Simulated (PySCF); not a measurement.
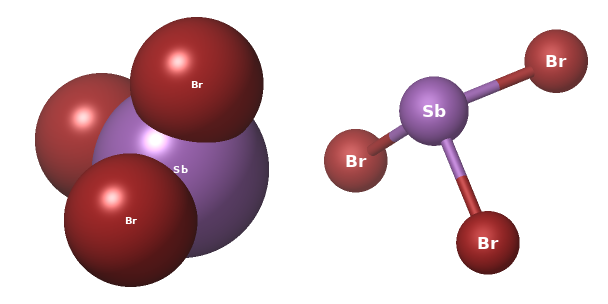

Both panels show the same species.

Computed geometry: PBE0/def2-SVP with core potentials optimisation.

What is the molecular formula?

SbBr₃, 4 atoms: 1 antimony and 3 bromine.

Write the SMILES.

[Br][Sb]([Br])[Br]

The parts below concern this one geometry. Atoms keep their numbers from picture to picture.

### Shape

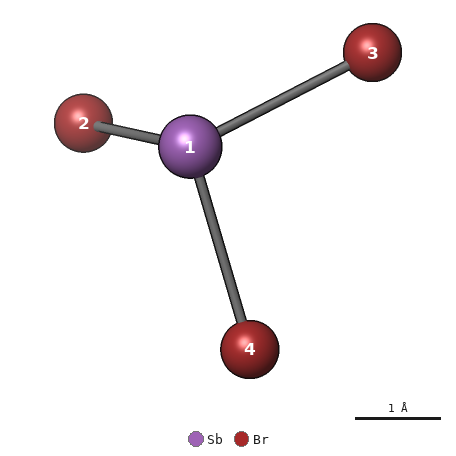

What are the angles Br2–Sb1–Br3?

```tsv
angle	degrees
Br2–Sb1–Br3	98.9
```

### Dipole moment

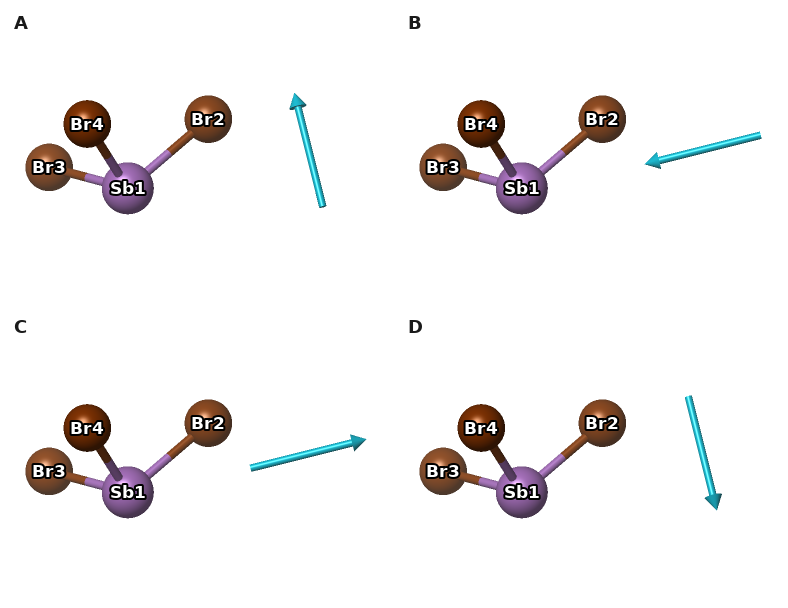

The same molecule four times, each with an arrow. Level of theory: RKS-based PBE0, Sb def2-SVP with ECP28, Br def2-SVP; scalar-relativistic core potentials; density fitting (PySCF 2.14.0).

Which arrow points along the dipole moment, from the negative to the positive end?

D. The dipole moment is 2.44 D; it points from the side of Br2, Br3, Br4 to the side of Sb1 (the outermost atoms at the two ends).

### Vibrations

Harmonic vibrations computed with RKS-based PBE0, Sb def2-SVP with ECP28, Br def2-SVP; scalar-relativistic core potentials; density fitting (PySCF 2.14.0) at a stationary point of the same level.

List the wavenumbers.

6 modes: 74, 74, 100, 255, 255, 259 cm⁻¹.

### Charges

The questions are on Mulliken charges. Properties computed with RKS-based PBE0, Sb def2-SVP with ECP28, Br def2-SVP; scalar-relativistic core potentials; density fitting (PySCF 2.14.0).

List the Mulliken charges.

```tsv
atom	value (e)
Sb1	0.78
Br2	−0.26
Br3	−0.26
Br4	−0.26
```

Mulliken values depend strongly on the basis set and can even reverse the polarity of a bond.

Timing: the PySCF run behind this (4 atoms in its input) needed 41 s (wall time) on 4 threads (processor not recorded).
